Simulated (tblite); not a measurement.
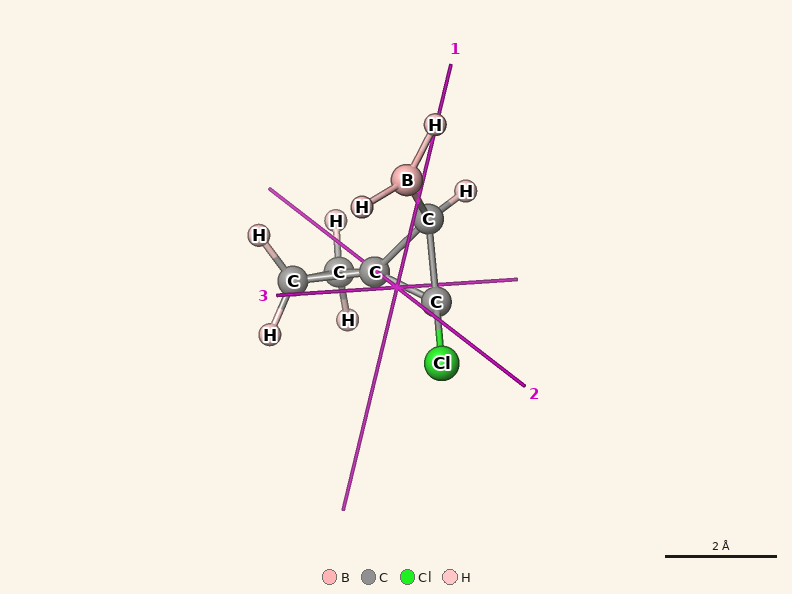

The three principal axes of inertia are drawn and numbered. Depth is shown by fading: the farther an atom, the more it takes the colour of the background. The species is neutral and a spin doublet. The computed structure is the end point of a GFN2-xTB optimisation. A GFN2-xTB frequency run at this geometry shows a minimum. Masses are those of the most abundant isotopes; constants are for the rigid equilibrium geometry.

Question: Which line is the a axis (least moment of inertia), which b and which c?

Answer: a is line 2, b is line 1, c is line 3; the moments are 160, 288, 374 u Å².

Question: Classify the rotor and give the rotational constants (GHz).

Answer: An asymmetric top (C1): A = 3.16, B = 1.75, C = 1.35 GHz. Ray's parameter κ is −0.56, nearer the prolate limit.

Timing: the GFN2-xTB harmonic vibrations run behind this (14 atoms in its input) took 0.31 s of wall time on one thread of Arm Neoverse V2, with a peak memory of 0.18 GiB. The host was shared with other jobs.
